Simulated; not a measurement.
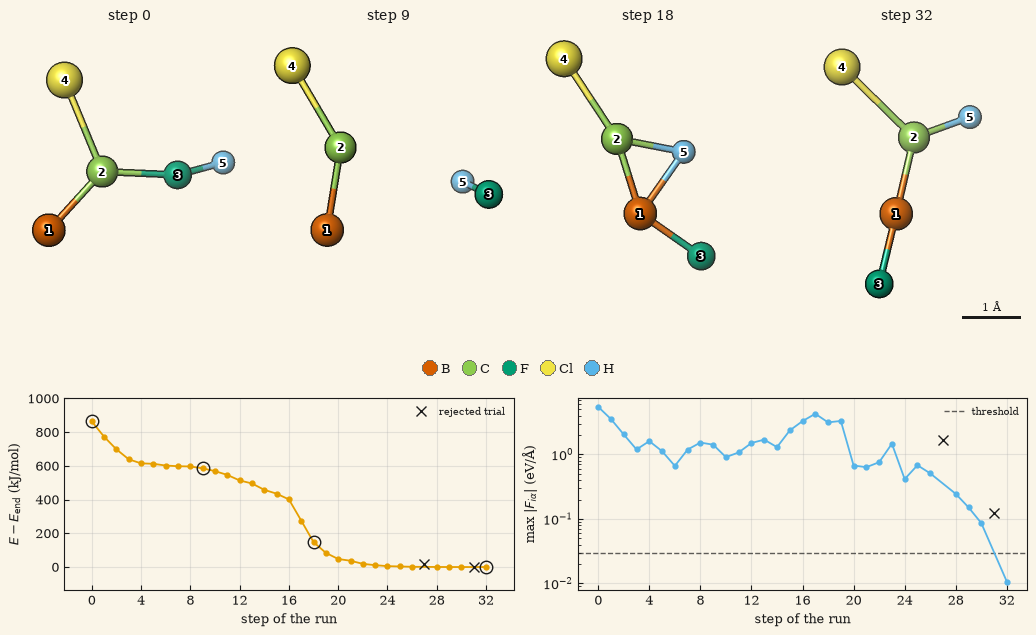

Frames of a relaxation of CHBClF, marked on the history of the run. The picture is a ball-and-stick view, seen from a free direction.



All numbers below come from an electronic-structure code, RKS PBE-D4/def2-SVP. Set-up: force threshold 0.03 eV/Å; at most 250 steps.

**What happens along the run?**

The energy falls by 863.9 kJ/mol in 30 accepted moves (32 points after the start). The largest force component goes from 5.5 to 0.011 eV/Å. The line search rejected the trial steps at points 27, 31 of the run, counted from 0. The largest move after the best rigid fit is that of F3, 2.37 Å. Largest moves by element: F 2.37 Å, B 1.27 Å, H 0.95 Å, C 0.89 Å, Cl 0.24 Å. Near-neighbour distances that change, for instance: F3–H5 0.910 → 3.452 Å, C2–F3 1.327 → 2.696 Å, B1–F3 2.469 → 1.293 Å, C2–H5 2.189 → 1.099 Å. New bonds form, among them: B1–F3 (2.47 → 1.29 Å), C2–H5 (2.19 → 1.10 Å). Bonds break, among them: C2–F3 (1.33 → 2.70 Å), F3–H5 (0.91 → 3.45 Å). Among the angles between lasting bonds that change: B1–C2–Cl4 115.0° → 118.7°. The run took 27 s on 2 threads of Intel Xeon Platinum 8488C, with other jobs on the host. From step 0 to 9: F3 moves most (1.00 Å), energy −278.4 kJ/mol. From step 9 to 18: B1 moves most (1.17 Å), energy −437.7 kJ/mol. From step 18 to 32: H5 moves most (1.03 Å), energy −147.8 kJ/mol.
